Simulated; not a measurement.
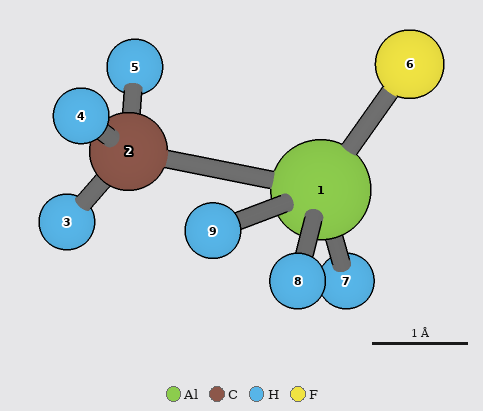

Fig. 1: The structure as given in the input (ball-and-stick view, seen at a tilt; atoms are numbered from 1 in the order of the input). Sticks mark near contacts. Bond lengths as drawn: Al–C 2.08 Å, Al–F 1.65 Å, Al–H 1.58 to 1.77 Å and C–H 1.10 to 1.11 Å.

# CH6AlF: molecular dynamics (part 1 of 3)

- system: CH6AlF
- method: RKS LDA/6-31G*

It belongs to a series of runs on one base structure; here: dynamics from the highest image of the converged band. Figures and captions count atoms from 1; the log counts them from 0 in places.

Input:
```yaml
crystal:
  periodic: [false, false, false]
  atoms:
    - { symbol: Al, position_ang: [-0.068216, -0.282392, 0.133095] }
    - { symbol: C, position_ang: [-0.022262, -0.088597, 2.203629] }
    - { symbol: H, position_ang: [-1.031176, -0.045031, 2.649323] }
    - { symbol: H, position_ang: [0.672223, -0.579391, 2.909467] }
    - { symbol: H, position_ang: [0.355403, 0.954772, 2.12192] }
    - { symbol: F, position_ang: [1.38794, 0.104028, -0.549708] }
    - { symbol: H, position_ang: [-1.459659, 0.156338, -0.481105] }
    - { symbol: H, position_ang: [-0.111021, -2.002636, 0.530437] }
    - { symbol: H, position_ang: [-0.03893, -1.360793, 1.403643] }
basis:
  gaussian: { orbitals: "6-31G*" }
hamiltonian:
  xc: lda
md:
  timestep: 0.5
  n_steps: 200
  ensemble: nve
  temperature: 100.0
  initial_velocities: maxwell_boltzmann
  seed: 6920
```

Run on 1 thread of Intel Xeon (Granite Rapids), 32 GiB of memory available, shared host.

Launched with:
```bash
dft run input.yaml --threads 1 --pin off --max-ram 2048MiB --backend cpu --events-out ev --progress --plain --runs-dir out
```

Log:
```
Engine: dft, x86_64-unknown-linux-gnu
Functional definition: SPW92
  exchange = slater_x
  correlation = pw_c
775 factors; their error is unknown
mean field evaluation 1: about -10382.8885 eV, gradient 6.0e1 eV
mean field evaluation 2: about -10365.3617 eV, gradient 1.1e2 eV
mean field evaluation 4: about -10390.3768 eV, gradient 8.2e0 eV
mean field evaluation 8: about -10390.5195 eV, gradient 2.2e-1 eV
mean field evaluation 16: about -10390.4862 eV, gradient 5.3e-5 eV
mean field -10390.48619001 eV, -381.8433245583 hartree, gradient 5.3e-5 eV, S^2 0.000000; 0 other end points of the search recorded, 0 dependent functions left out
the calculation of the forces begins
reference -10390.48623342 eV, -381.8433261537 hartree; 17, 17 occupied and 44, 44 virtual orbitals, 775 factors
md step     0: t =     0.00 fs  T =   100.0 K  F+E_penalty+E_count = -10390.48619001 eV  E_kin = 0.090482 eV  conserved = -10390.39570801 eV  (24 SCF iters)
these checks for a lower state are left out or cut short: starts, cluster_reference, orbital_swaps, neighbouring_geometries, increment
775 factors; their error is unknown
mean field -10390.48415125 eV, -381.8432496355 hartree, gradient 1.9e-5 eV, S^2 0.000000; 0 other end points of the search recorded, 0 dependent functions left out
the calculation of the forces begins
reference -10390.48419468 eV, -381.8432512314 hartree; 17, 17 occupied and 44, 44 virtual orbitals, 775 factors
md step     1: t =     0.50 fs  T =    97.8 K  F+E_penalty+E_count = -10390.48415125 eV  E_kin = 0.088469 eV  conserved = -10390.39568240 eV  (27 SCF iters)
[... from here on the SCF iterations and repeated set-up lines of each step are left out, up to the last step ...]
md step     2: t =     1.00 fs  T =    91.7 K  F+E_penalty+E_count = -10390.47862302 eV  E_kin = 0.083009 eV  conserved = -10390.39561384 eV  (28 SCF iters)
md step     3: t =     1.50 fs  T =    83.1 K  F+E_penalty+E_count = -10390.47068255 eV  E_kin = 0.075162 eV  conserved = -10390.39552035 eV  (28 SCF iters)
md step     4: t =     2.00 fs  T =    73.4 K  F+E_penalty+E_count = -10390.46180427 eV  E_kin = 0.066380 eV  conserved = -10390.39542386 eV  (28 SCF iters)
md step     5: t =     2.50 fs  T =    64.3 K  F+E_penalty+E_count = -10390.45351170 eV  E_kin = 0.058166 eV  conserved = -10390.39534531 eV  (22 SCF iters)
md step     6: t =     3.00 fs  T =    57.2 K  F+E_penalty+E_count = -10390.44704956 eV  E_kin = 0.051750 eV  conserved = -10390.39529942 eV  (22 SCF iters)
md step     7: t =     3.50 fs  T =    52.9 K  F+E_penalty+E_count = -10390.44314620 eV  E_kin = 0.047853 eV  conserved = -10390.39529314 eV  (21 SCF iters)
md step     8: t =     4.00 fs  T =    51.5 K  F+E_penalty+E_count = -10390.44190460 eV  E_kin = 0.046581 eV  conserved = -10390.39532370 eV  (20 SCF iters)
md step     9: t =     4.50 fs  T =    52.5 K  F+E_penalty+E_count = -10390.44284375 eV  E_kin = 0.047464 eV  conserved = -10390.39538007 eV  (28 SCF iters)
md step    10: t =     5.00 fs  T =    54.9 K  F+E_penalty+E_count = -10390.44507800 eV  E_kin = 0.049634 eV  conserved = -10390.39544446 eV  (28 SCF iters)
md step    11: t =     5.50 fs  T =    57.6 K  F+E_penalty+E_count = -10390.44760045 eV  E_kin = 0.052104 eV  conserved = -10390.39549656 eV  (27 SCF iters)
md step    12: t =     6.00 fs  T =    59.8 K  F+E_penalty+E_count = -10390.44960237 eV  E_kin = 0.054083 eV  conserved = -10390.39551915 eV  (27 SCF iters)
md step    13: t =     6.50 fs  T =    61.0 K  F+E_penalty+E_count = -10390.45074000 eV  E_kin = 0.055236 eV  conserved = -10390.39550410 eV  (28 SCF iters)
md step    14: t =     7.00 fs  T =    61.7 K  F+E_penalty+E_count = -10390.45125729 eV  E_kin = 0.055801 eV  conserved = -10390.39545618 eV  (27 SCF iters)
md step    15: t =     7.50 fs  T =    62.5 K  F+E_penalty+E_count = -10390.45190606 eV  E_kin = 0.056513 eV  conserved = -10390.39539316 eV  (27 SCF iters)
md step    16: t =     8.00 fs  T =    64.5 K  F+E_penalty+E_count = -10390.45367008 eV  E_kin = 0.058330 eV  conserved = -10390.39533971 eV  (28 SCF iters)
md step    17: t =     8.50 fs  T =    68.6 K  F+E_penalty+E_count = -10390.45738472 eV  E_kin = 0.062067 eV  conserved = -10390.39531807 eV  (27 SCF iters)
md step    18: t =     9.00 fs  T =    75.2 K  F+E_penalty+E_count = -10390.46339806 eV  E_kin = 0.068059 eV  conserved = -10390.39533858 eV  (25 SCF iters)
md step    19: t =     9.50 fs  T =    84.0 K  F+E_penalty+E_count = -10390.47141620 eV  E_kin = 0.076021 eV  conserved = -10390.39539551 eV  (27 SCF iters)
md step    20: t =    10.00 fs  T =    94.1 K  F+E_penalty+E_count = -10390.48059798 eV  E_kin = 0.085129 eV  conserved = -10390.39546939 eV  (27 SCF iters)
md step    21: t =    10.50 fs  T =   104.2 K  F+E_penalty+E_count = -10390.48985761 eV  E_kin = 0.094322 eV  conserved = -10390.39553610 eV  (27 SCF iters)
md step    22: t =    11.00 fs  T =   113.5 K  F+E_penalty+E_count = -10390.49824649 eV  E_kin = 0.102670 eV  conserved = -10390.39557601 eV  (27 SCF iters)
md step    23: t =    11.50 fs  T =   121.2 K  F+E_penalty+E_count = -10390.50527083 eV  E_kin = 0.109692 eV  conserved = -10390.39557899 eV  (27 SCF iters)
md step    24: t =    12.00 fs  T =   127.7 K  F+E_penalty+E_count = -10390.51105697 eV  E_kin = 0.115511 eV  conserved = -10390.39554584 eV  (27 SCF iters)
md step    25: t =    12.50 fs  T =   133.6 K  F+E_penalty+E_count = -10390.51635019 eV  E_kin = 0.120867 eV  conserved = -10390.39548324 eV  (27 SCF iters)
md step    26: t =    13.00 fs  T =   140.4 K  F+E_penalty+E_count = -10390.52240394 eV  E_kin = 0.127004 eV  conserved = -10390.39540002 eV  (27 SCF iters)
md step    27: t =    13.50 fs  T =   149.8 K  F+E_penalty+E_count = -10390.53082017 eV  E_kin = 0.135514 eV  conserved = -10390.39530581 eV  (27 SCF iters)
md step    28: t =    14.00 fs  T =   163.7 K  F+E_penalty+E_count = -10390.54336038 eV  E_kin = 0.148146 eV  conserved = -10390.39521435 eV  (27 SCF iters)
md step    29: t =    14.50 fs  T =   184.0 K  F+E_penalty+E_count = -10390.56168122 eV  E_kin = 0.166532 eV  conserved = -10390.39514945 eV  (27 SCF iters)
md step    30: t =    15.00 fs  T =   212.0 K  F+E_penalty+E_count = -10390.58693055 eV  E_kin = 0.191787 eV  conserved = -10390.39514333 eV  (27 SCF iters)
md step    31: t =    15.50 fs  T =   247.6 K  F+E_penalty+E_count = -10390.61924633 eV  E_kin = 0.224024 eV  conserved = -10390.39522197 eV  (27 SCF iters)
md step    32: t =    16.00 fs  T =   289.6 K  F+E_penalty+E_count = -10390.65738692 eV  E_kin = 0.262005 eV  conserved = -10390.39538226 eV  (27 SCF iters)
md step    33: t =    16.50 fs  T =   335.1 K  F+E_penalty+E_count = -10390.69881676 eV  E_kin = 0.303235 eV  conserved = -10390.39558127 eV  (27 SCF iters)
md step    34: t =    17.00 fs  T =   380.9 K  F+E_penalty+E_count = -10390.74039216 eV  E_kin = 0.344642 eV  conserved = -10390.39574997 eV  (27 SCF iters)
md step    35: t =    17.50 fs  T =   423.9 K  F+E_penalty+E_count = -10390.77942454 eV  E_kin = 0.383597 eV  conserved = -10390.39582717 eV  (27 SCF iters)
md step    36: t =    18.00 fs  T =   462.9 K  F+E_penalty+E_count = -10390.81462714 eV  E_kin = 0.418839 eV  conserved = -10390.39578766 eV  (26 SCF iters)
md step    37: t =    18.50 fs  T =   498.3 K  F+E_penalty+E_count = -10390.84651496 eV  E_kin = 0.450863 eV  conserved = -10390.39565167 eV  (24 SCF iters)
md step    38: t =    19.00 fs  T =   532.3 K  F+E_penalty+E_count = -10390.87711552 eV  E_kin = 0.481643 eV  conserved = -10390.39547255 eV  (27 SCF iters)
md step    39: t =    19.50 fs  T =   567.9 K  F+E_penalty+E_count = -10390.90915232 eV  E_kin = 0.513835 eV  conserved = -10390.39531719 eV  (27 SCF iters)
md step    40: t =    20.00 fs  T =   607.6 K  F+E_penalty+E_count = -10390.94500899 eV  E_kin = 0.549763 eV  conserved = -10390.39524614 eV  (26 SCF iters)
md step    41: t =    20.50 fs  T =   652.6 K  F+E_penalty+E_count = -10390.98578908 eV  E_kin = 0.590490 eV  conserved = -10390.39529898 eV  (27 SCF iters)
md step    42: t =    21.00 fs  T =   702.0 K  F+E_penalty+E_count = -10391.03071049 eV  E_kin = 0.635226 eV  conserved = -10390.39548445 eV  (25 SCF iters)
md step    43: t =    21.50 fs  T =   752.9 K  F+E_penalty+E_count = -10391.07699568 eV  E_kin = 0.681223 eV  conserved = -10390.39577307 eV  (26 SCF iters)
md step    44: t =    22.00 fs  T =   800.5 K  F+E_penalty+E_count = -10391.12037998 eV  E_kin = 0.724291 eV  conserved = -10390.39608877 eV  (26 SCF iters)
md step    45: t =    22.50 fs  T =   840.0 K  F+E_penalty+E_count = -10391.15633960 eV  E_kin = 0.760028 eV  conserved = -10390.39631111 eV  (26 SCF iters)
md step    46: t =    23.00 fs  T =   868.3 K  F+E_penalty+E_count = -10391.18195391 eV  E_kin = 0.785643 eV  conserved = -10390.39631136 eV  (27 SCF iters)
md step    47: t =    23.50 fs  T =   886.1 K  F+E_penalty+E_count = -10391.19777002 eV  E_kin = 0.801726 eV  conserved = -10390.39604450 eV  (26 SCF iters)
md step    48: t =    24.00 fs  T =   898.1 K  F+E_penalty+E_count = -10391.20828368 eV  E_kin = 0.812638 eV  conserved = -10390.39564580 eV  (26 SCF iters)
md step    49: t =    24.50 fs  T =   911.1 K  F+E_penalty+E_count = -10391.21974736 eV  E_kin = 0.824355 eV  conserved = -10390.39539231 eV  (26 SCF iters)
md step    50: t =    25.00 fs  T =   929.0 K  F+E_penalty+E_count = -10391.23604821 eV  E_kin = 0.840572 eV  conserved = -10390.39547609 eV  (25 SCF iters)
md step    51: t =    25.50 fs  T =   950.6 K  F+E_penalty+E_count = -10391.25593755 eV  E_kin = 0.860124 eV  conserved = -10390.39581357 eV  (26 SCF iters)
md step    52: t =    26.00 fs  T =   970.5 K  F+E_penalty+E_count = -10391.27424844 eV  E_kin = 0.878109 eV  conserved = -10390.39613951 eV  (27 SCF iters)
md step    53: t =    26.50 fs  T =   983.1 K  F+E_penalty+E_count = -10391.28581318 eV  E_kin = 0.889559 eV  conserved = -10390.39625462 eV  (27 SCF iters)
md step    54: t =    27.00 fs  T =   986.3 K  F+E_penalty+E_count = -10391.28855364 eV  E_kin = 0.892412 eV  conserved = -10390.39614166 eV  (26 SCF iters)
md step    55: t =    27.50 fs  T =   981.4 K  F+E_penalty+E_count = -10391.28392203 eV  E_kin = 0.888019 eV  conserved = -10390.39590344 eV  (26 SCF iters)
md step    56: t =    28.00 fs  T =   972.3 K  F+E_penalty+E_count = -10391.27543807 eV  E_kin = 0.879779 eV  conserved = -10390.39565907 eV  (24 SCF iters)
md step    57: t =    28.50 fs  T =   963.0 K  F+E_penalty+E_count = -10391.26682673 eV  E_kin = 0.871333 eV  conserved = -10390.39549372 eV  (27 SCF iters)
md step    58: t =    29.00 fs  T =   956.2 K  F+E_penalty+E_count = -10391.26062365 eV  E_kin = 0.865173 eV  conserved = -10390.39545056 eV  (27 SCF iters)
md step    59: t =    29.50 fs  T =   952.6 K  F+E_penalty+E_count = -10391.25744445 eV  E_kin = 0.861908 eV  conserved = -10390.39553682 eV  (26 SCF iters)
md step    60: t =    30.00 fs  T =   950.6 K  F+E_penalty+E_count = -10391.25588470 eV  E_kin = 0.860166 eV  conserved = -10390.39571843 eV  (26 SCF iters)
md step    61: t =    30.50 fs  T =   947.4 K  F+E_penalty+E_count = -10391.25312916 eV  E_kin = 0.857223 eV  conserved = -10390.39590651 eV  (27 SCF iters)
md step    62: t =    31.00 fs  T =   939.9 K  F+E_penalty+E_count = -10391.24641202 eV  E_kin = 0.850445 eV  conserved = -10390.39596683 eV  (26 SCF iters)
md step    63: t =    31.50 fs  T =   927.6 K  F+E_penalty+E_count = -10391.23507483 eV  E_kin = 0.839280 eV  conserved = -10390.39579445 eV  (25 SCF iters)
md step    64: t =    32.00 fs  T =   913.5 K  F+E_penalty+E_count = -10391.22200489 eV  E_kin = 0.826559 eV  conserved = -10390.39544556 eV  (27 SCF iters)
md step    65: t =    32.50 fs  T =   903.4 K  F+E_penalty+E_count = -10391.21258054 eV  E_kin = 0.817399 eV  conserved = -10390.39518147 eV  (26 SCF iters)
md step    66: t =    33.00 fs  T =   901.2 K  F+E_penalty+E_count = -10391.21072051 eV  E_kin = 0.815454 eV  conserved = -10390.39526673 eV  (26 SCF iters)
md step    67: t =    33.50 fs  T =   905.6 K  F+E_penalty+E_count = -10391.21506814 eV  E_kin = 0.819390 eV  conserved = -10390.39567777 eV  (26 SCF iters)
md step    68: t =    34.00 fs  T =   909.9 K  F+E_penalty+E_count = -10391.21936589 eV  E_kin = 0.823258 eV  conserved = -10390.39610745 eV  (27 SCF iters)
md step    69: t =    34.50 fs  T =   907.0 K  F+E_penalty+E_count = -10391.21694519 eV  E_kin = 0.820678 eV  conserved = -10390.39626674 eV  (26 SCF iters)
md step    70: t =    35.00 fs  T =   894.1 K  F+E_penalty+E_count = -10391.20509596 eV  E_kin = 0.808995 eV  conserved = -10390.39610091 eV  (27 SCF iters)
md step    71: t =    35.50 fs  T =   873.5 K  F+E_penalty+E_count = -10391.18609479 eV  E_kin = 0.790349 eV  conserved = -10390.39574547 eV  (26 SCF iters)
md step    72: t =    36.00 fs  T =   850.9 K  F+E_penalty+E_count = -10391.16527934 eV  E_kin = 0.769895 eV  conserved = -10390.39538443 eV  (26 SCF iters)
md step    73: t =    36.50 fs  T =   832.3 K  F+E_penalty+E_count = -10391.14820883 eV  E_kin = 0.753051 eV  conserved = -10390.39515779 eV  (26 SCF iters)
md step    74: t =    37.00 fs  T =   821.4 K  F+E_penalty+E_count = -10391.13839626 eV  E_kin = 0.743259 eV  conserved = -10390.39513743 eV  (26 SCF iters)
md step    75: t =    37.50 fs  T =   818.7 K  F+E_penalty+E_count = -10391.13611086 eV  E_kin = 0.740782 eV  conserved = -10390.39532914 eV  (24 SCF iters)
md step    76: t =    38.00 fs  T =   820.7 K  F+E_penalty+E_count = -10391.13829112 eV  E_kin = 0.742620 eV  conserved = -10390.39567096 eV  (26 SCF iters)
md step    77: t =    38.50 fs  T =   821.8 K  F+E_penalty+E_count = -10391.13959604 eV  E_kin = 0.743569 eV  conserved = -10390.39602711 eV  (26 SCF iters)
md step    78: t =    39.00 fs  T =   816.1 K  F+E_penalty+E_count = -10391.13461711 eV  E_kin = 0.738409 eV  conserved = -10390.39620779 eV  (26 SCF iters)
md step    79: t =    39.50 fs  T =   801.0 K  F+E_penalty+E_count = -10391.12081722 eV  E_kin = 0.724756 eV  conserved = -10390.39606091 eV  (26 SCF iters)
md step    80: t =    40.00 fs  T =   779.2 K  F+E_penalty+E_count = -10391.10070142 eV  E_kin = 0.705074 eV  conserved = -10390.39562729 eV  (26 SCF iters)
md step    81: t =    40.50 fs  T =   757.9 K  F+E_penalty+E_count = -10391.08098139 eV  E_kin = 0.685779 eV  conserved = -10390.39520274 eV  (27 SCF iters)
md step    82: t =    41.00 fs  T =   743.8 K  F+E_penalty+E_count = -10391.06808673 eV  E_kin = 0.672965 eV  conserved = -10390.39512146 eV  (27 SCF iters)
md step    83: t =    41.50 fs  T =   738.1 K  F+E_penalty+E_count = -10391.06329770 eV  E_kin = 0.667879 eV  conserved = -10390.39541879 eV  (27 SCF iters)
md step    84: t =    42.00 fs  T =   736.5 K  F+E_penalty+E_count = -10391.06221126 eV  E_kin = 0.666402 eV  conserved = -10390.39580908 eV  (26 SCF iters)
md step    85: t =    42.50 fs  T =   732.6 K  F+E_penalty+E_count = -10391.05885763 eV  E_kin = 0.662856 eV  conserved = -10390.39600140 eV  (27 SCF iters)
md step    86: t =    43.00 fs  T =   723.0 K  F+E_penalty+E_count = -10391.05008149 eV  E_kin = 0.654153 eV  conserved = -10390.39592874 eV  (26 SCF iters)
md step    87: t =    43.50 fs  T =   708.5 K  F+E_penalty+E_count = -10391.03676483 eV  E_kin = 0.641061 eV  conserved = -10390.39570374 eV  (27 SCF iters)
md step    88: t =    44.00 fs  T =   692.7 K  F+E_penalty+E_count = -10391.02226968 eV  E_kin = 0.626794 eV  conserved = -10390.39547551 eV  (27 SCF iters)
md step    89: t =    44.50 fs  T =   679.5 K  F+E_penalty+E_count = -10391.01014177 eV  E_kin = 0.614795 eV  conserved = -10390.39534692 eV  (27 SCF iters)
md step    90: t =    45.00 fs  T =   670.9 K  F+E_penalty+E_count = -10391.00241890 eV  E_kin = 0.607056 eV  conserved = -10390.39536308 eV  (27 SCF iters)
md step    91: t =    45.50 fs  T =   666.8 K  F+E_penalty+E_count = -10390.99885135 eV  E_kin = 0.603330 eV  conserved = -10390.39552092 eV  (27 SCF iters)
md step    92: t =    46.00 fs  T =   664.4 K  F+E_penalty+E_count = -10390.99695788 eV  E_kin = 0.601190 eV  conserved = -10390.39576745 eV  (27 SCF iters)
md step    93: t =    46.50 fs  T =   659.7 K  F+E_penalty+E_count = -10390.99294079 eV  E_kin = 0.596952 eV  conserved = -10390.39598879 eV  (27 SCF iters)
md step    94: t =    47.00 fs  T =   649.3 K  F+E_penalty+E_count = -10390.98354469 eV  E_kin = 0.587517 eV  conserved = -10390.39602720 eV  (26 SCF iters)
md step    95: t =    47.50 fs  T =   632.9 K  F+E_penalty+E_count = -10390.96846527 eV  E_kin = 0.572690 eV  conserved = -10390.39577495 eV  (27 SCF iters)
md step    96: t =    48.00 fs  T =   615.0 K  F+E_penalty+E_count = -10390.95180775 eV  E_kin = 0.556484 eV  conserved = -10390.39532409 eV  (27 SCF iters)
md step    97: t =    48.50 fs  T =   602.9 K  F+E_penalty+E_count = -10390.94047689 eV  E_kin = 0.545478 eV  conserved = -10390.39499875 eV  (28 SCF iters)
md step    98: t =    49.00 fs  T =   601.5 K  F+E_penalty+E_count = -10390.93930967 eV  E_kin = 0.544210 eV  conserved = -10390.39509951 eV  (28 SCF iters)
md step    99: t =    49.50 fs  T =   609.1 K  F+E_penalty+E_count = -10390.94674438 eV  E_kin = 0.551167 eV  conserved = -10390.39557779 eV  (28 SCF iters)
md step   100: t =    50.00 fs  T =   618.3 K  F+E_penalty+E_count = -10390.95554406 eV  E_kin = 0.559468 eV  conserved = -10390.39607653 eV  (27 SCF iters)
md step   101: t =    50.50 fs  T =   620.8 K  F+E_penalty+E_count = -10390.95800600 eV  E_kin = 0.561723 eV  conserved = -10390.39628319 eV  (28 SCF iters)
md step   102: t =    51.00 fs  T =   612.9 K  F+E_penalty+E_count = -10390.95071748 eV  E_kin = 0.554573 eV  conserved = -10390.39614415 eV  (27 SCF iters)
md step   103: t =    51.50 fs  T =   596.6 K  F+E_penalty+E_count = -10390.93559346 eV  E_kin = 0.539794 eV  conserved = -10390.39579902 eV  (27 SCF iters)
md step   104: t =    52.00 fs  T =   577.4 K  F+E_penalty+E_count = -10390.91788287 eV  E_kin = 0.522451 eV  conserved = -10390.39543223 eV  (28 SCF iters)
md step   105: t =    52.50 fs  T =   561.6 K  F+E_penalty+E_count = -10390.90330197 eV  E_kin = 0.508115 eV  conserved = -10390.39518675 eV  (28 SCF iters)
md step   106: t =    53.00 fs  T =   553.2 K  F+E_penalty+E_count = -10390.89570981 eV  E_kin = 0.500567 eV  conserved = -10390.39514256 eV  (27 SCF iters)
```

The LDA/6-31G* dynamics run behind this (9 atoms in its input) took 1.7 min of wall time on one thread of Intel Xeon 6975P-C (Granite Rapids). The machine was shared, and the program was a development build.
